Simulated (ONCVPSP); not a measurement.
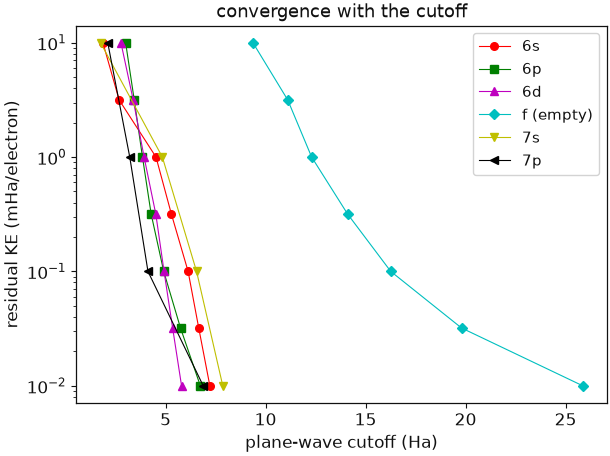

Residual kinetic energy of the pseudo-waves (the first of each channel, and further valence shells) beyond the plane-wave cutoff, as the generator prints it.

```yaml
element: actinium (Ac)
generator: ONCVPSP 4.0.1
type: optimised norm-conserving Vanderbilt (ONCV)
functional: PBE
relativity: scalar-relativistic
frozen_core: [Xe] 4f14 5d10
valence_charge: 11
reference_configuration: 6s2 6p6 6d1 7s1 7p1
partial_waves: 6s+7s: rc 2.85 bohr, ncon 3, nbas 8, qcut 4 1/bohr, 2 projectors; 6p+7p: rc 3.35 bohr, ncon 5, nbas 9, qcut 4.1 1/bohr, 2 projectors; 6d: rc 4.00 bohr, ncon 3, nbas 8, qcut 4 1/bohr, 3 projectors, debl 3.6 Ha; f scattering state at 0.19 Ha: rc 4.05 bohr, ncon 4, nbas 7, qcut 2.7 1/bohr, 1 projector
local_potential: polynomial inside 2.75 bohr (lpopt 5, dvloc0 0 Ha)
core_correction: Teter function, fcfact 5.25, rcfact 1.75
```

In the f channel the program set the typed energies aside and used -0.043 Ha.

Q: Which wave is the hardest at 1 mHa per electron, and which settings govern it?

A: f (empty), with rc = 4.05 bohr and qcut = 2.7 1/bohr. The optimisation minimises, but can't always remove, the kinetic energy above qcut²/2 = 3.6 Ha, and a larger rc would as a rule soften the wave at some cost in transferability.

Q: Which cutoffs does the potential need for its occupied states?

A: 4.8 Ha for 1 mHa and 6.5 Ha for 0.1 mHa per electron. The first is set by 7s.

Q: Read the cutoffs for an error of 1 mHa per electron.

A: f (empty): 12 Ha; 7s: 4.8 Ha; 6s: 4.5 Ha; 6d: 3.9 Ha; 6p: 3.8 Ha; 7p: 3.2 Ha.

The ONCVPSP run behind this took 6.5 s of wall time on one thread (processor not recorded).
